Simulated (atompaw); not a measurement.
## Run report: Mo, pseudopotential generation

- system: molybdenum (Mo, Z = 42), core [Kr], reference valence 4d5 5s0 5p1, valence charge 6.
- method: PAW (atompaw) potential, PBE, scalar-relativistic, made with atompaw 4.2.0.5

### Input
```
Mo 42
GGA-PBE scalarrelativistic loggrid 1500 logderivrange -2 5 176
5 5 4 0 0 0
5 0 0
5 1 1
4 2 5
0 0 0
c
c
c
c
v
c
c
c
v
c
v
2
3.00 2.35 2.80 2.50
y
0.25
n
y
0.7
n
y
0.05
n
custom polynom2 7 10 vanderbiltortho sinc
3 0 vpsmatchnc
3.00
3.00
3.00
3.00
1.35
1.35
```

The lines that ask for output files, and the closing END, are left off the end of the input.

Hardware: 1 CPU thread, shared host.

Command:
```bash
atompaw < Mo.input > Mo.log
```

### Log
```
 Completed calculations for Mo (AE)

 Exchange-correlation type: GGA, Perdew-Burke-Ernzerhof

 Radial integration grid is logarithmic
 r0 =   2.0453037E-04 h =   8.5902757E-03   n =      1500 rmax =   8.0000000E+01

 Scalar relativistic calculation

 AEatom converged in  31 iterations
   nz     =  42.00
   delta  =       1.803069329283E-14

 All Electron Orbital energies:
  n  l      occupancy      energy
  1  0      2.0000000E+00 -1.4570402E+03
  2  0      2.0000000E+00 -2.0586488E+02
  3  0      2.0000000E+00 -3.5121738E+01
  4  0      2.0000000E+00 -4.8296594E+00
  5  0      0.0000000E+00 -3.6634822E-01
  2  1      6.0000000E+00 -1.8404600E+02
  3  1      6.0000000E+00 -2.7971107E+01
  4  1      6.0000000E+00 -2.9298898E+00
  5  1      1.0000000E+00 -1.2817135E-01
  3  2      1.0000000E+01 -1.6338506E+01
  4  2      5.0000000E+00 -3.6979574E-01

 Total energy
   Total                    :    -8097.00794434367890

 ---
 Completed calculations for Mo (SC)

 Exchange-correlation type: GGA, Perdew-Burke-Ernzerhof

 Radial integration grid is logarithmic
 r0 =   2.0453037E-04 h =   8.5902757E-03   n =      1500 rmax =   8.0000000E+01

 Scalar relativistic calculation

 SCatom converged in   6 iterations
   nz     =  42.00
   delta  =       3.014927433400E-16

 Valence Electron Orbital energies:
  n  l      occupancy      energy
   5  0      0.0000000E+00 -3.6634822E-01
   5  1      1.0000000E+00 -1.2817136E-01
   4  2      5.0000000E+00 -3.6979574E-01

 Total energy
   Total                    :    -8097.00794433241936
   Valence                  :     -255.98705987997445

 PAW parameters:
       lmax =            2
         rc =    3.0055958373128777
        irc =         1118
   rc_shape =    2.3629943488496887
    rc_vloc =    2.8059685789181414
    rc_core =    2.5094574837779620
   Vloc: VPS match (norm-conservation) with l= 3;e=   0.0000E+00
   Projector type: improved polynomial pseudization + Vanderbilt ortho.
   Sinc^2 compensation charge shape zeroed at   2.3630E+00

 Number of basis functions     6
 No.   n  nodes  l      Energy         Cp coeff         Occ
  1    5    4    0   -0.3663482E+00  0.2018857E+03  0.0000000E+00
  2  999    5    0    0.2500000E+00  0.2216753E+02  0.0000000E+00
  3    5    3    1   -0.1281714E+00  0.3700077E+03  0.1000000E+01
  4  999    4    1    0.7000000E+00  0.2369719E+02  0.0000000E+00
  5    4    1    2   -0.3697957E+00  0.7731367E+04  0.5000000E+01
  6  999    2    2    0.5000000E-01  0.3740151E+03  0.0000000E+00

 Eigenvalues of overlap operator (in the basis of projectors):
    1        8.22300911E-02
    2        2.51211918E-01
    3        7.21176426E-01
    4        2.20213953E+02
    5        1.83862779E+03
    6        1.76918336E+10

 Orbital leakage outside PAW augmentation regions
   orb  is_core?  %out_of_sphere
   1 0    T           0.00
   2 0    T           0.00
   3 0    T           0.00
   4 0    T           0.04
   5 0    F          60.79
   2 1    T           0.00
   3 1    T           0.00
   4 1    T           0.29
   5 1    F          86.57
   3 2    T           0.00
   4 2    F          12.78

 Summary of PAW energies
   Total valence energy     :   -255.98706075586415
   Smooth energy            :     11.98177210963098
   One center               :   -267.96883286549513
   Smooth kinetic           :     16.03455994607844
   Vloc energy              :     -5.50571128111367
   Smooth exch-corr         :     -4.76090189961742
   One-center xc            :   -242.07292654330982
```

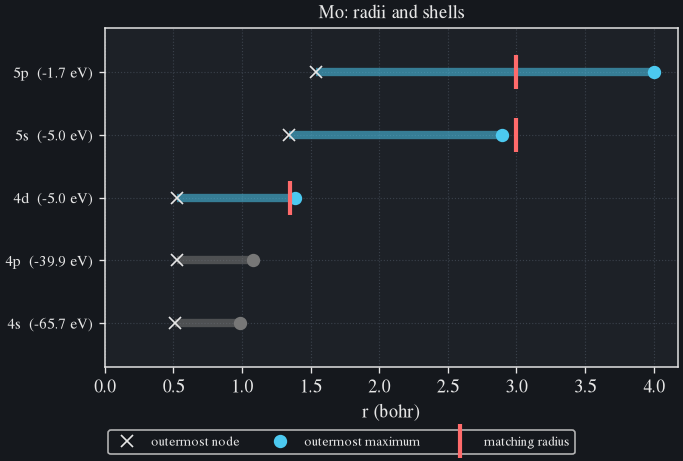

**Figure 1.** Outer shells of the all-electron reference atom: each bar runs from the outermost node (or the nucleus) to the outermost maximum of u(r); the tick is the radius chosen for the pseudo-wave. Shells without a tick have no pseudo-wave of their own. Levels, nodes and maxima are from ld1.x, scalar-relativistic.

- Radii against the shells: 4d: 1.35 bohr, between node and maximum; 5s: 3.00 bohr, outside the maximum; 5p: 3.00 bohr, between node and maximum.

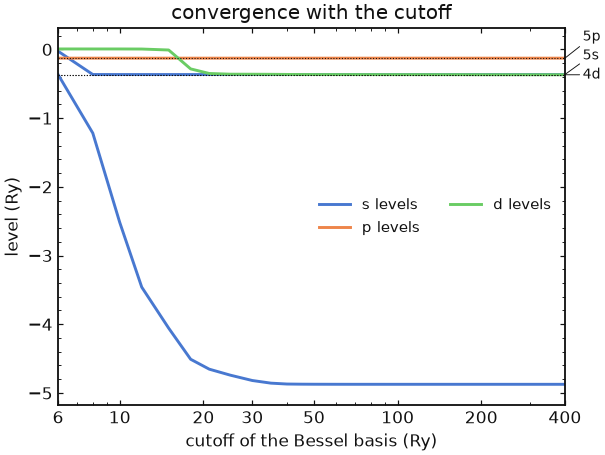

**Figure 2.** The pseudo-atom Hamiltonian at the reference potential is diagonalised in spherical Bessel functions (20 bohr box) up to the cutoff. Curves: the lowest levels of each channel that holds a bound state. Dotted lines: the all-electron valence levels.

- Ghost states: ghost state below the valence levels: s at -66.3 eV. A ghost is a state of the pseudo-atom that lies below a valence level of its channel, or is bound in a channel without one, and matches no all-electron valence level; bound levels above the valence ones can be real empty states. The s ghost lies close to the 4s core level of the all-electron atom (-4.83 Ry), so the potential binds a state that should have stayed in the core. In Ry: s -4.87.
- All-electron valence levels: 5s: -0.37 Ry; 5p: -0.13 Ry; 4d: -0.37 Ry.
- Onset of the ghost: the lowest s curve lies clearly below the lowest valence level of its channel from about 8 Ry on and ends at -4.87 Ry.

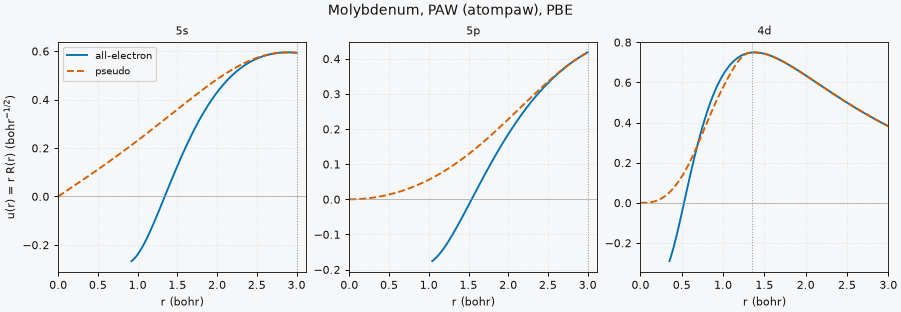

**Figure 3.** Partial waves u(r) = r R(r), all-electron (solid) and pseudo (dashed). Dotted lines mark the matching radii. The innermost oscillations of some all-electron curves aren't drawn. Pseudo-waves: 5s has no node; 5p has no node; 4d has no node.

### Results in brief

- outcome: generated, with a ghost state
- cutoffs needed: 90 Ry and 300 Ry (the cutoffs, on a coarse ladder, from which the occupation-weighted sum of valence levels, in a spherical-Bessel basis at the reference potential, stays within 10 and 1 mRy of its value at 400 Ry); ghost states and empty shells don't enter this sum
- ghost test: ghost state below the valence levels: s at -66.3 eV (spherical-Bessel basis up to 400 Ry, 20 bohr box)
- lowest eigenvalue of the overlap operator S in a Bessel basis (separate test): 0.58 (s channel)
- overlap eigenvalues printed by atompaw (projector basis): 0.0822, 0.251, 0.721, 220, 1.84e+03, 1.77e+10
- share of each valence orbital outside the PAW sphere: 5s 61 %, 5p 87 %, 4d 13 %
- range over which the phases arctan(r u′/u) at the test radius agree within 0.05 rad (a looser test near the poles than one of phase shifts): s: up to about 3.0 Ry; p: up to about 3.6 Ry; d: over the whole range computed
- valence energy, all-electron and PAW: −255.9871 and −255.9871 Ry
- wall time: 6.4 s

### Remarks

The potential has a bound ghost state, so it can't be used as it stands. The largest overlap eigenvalue is huge, which shows projectors of very large norm; these can arise where the partial waves of a channel are much alike inside the sphere.
